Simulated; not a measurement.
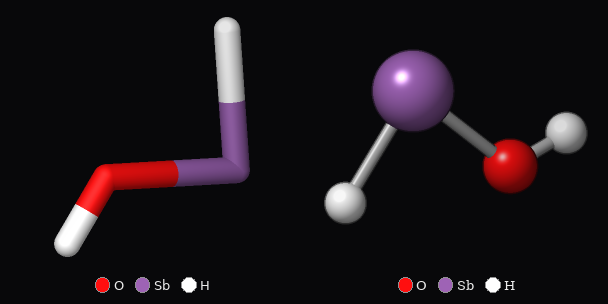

Simulated data, not a measurement (program: the program).

The same structure drawn twice, from different directions.

The species is neutral and a spin doublet. Geometry: atoms displaced at random (about 0.07 Å) from a stationary point of GFN2-xTB.

What does the picture show?

It has 4 atoms: 2 hydrogen, 1 oxygen and 1 antimony (H₂OSb). SMILES: `[OH][SbH]`. It is an open-shell species. Coordination: 1 O bent; 1 Sb bent.

Time and hardware: the CCSD(T)/def2-TZVPP run behind this (4 atoms in its input) took 96 s of wall time on 4 threads (processor not recorded). The program was a development build.
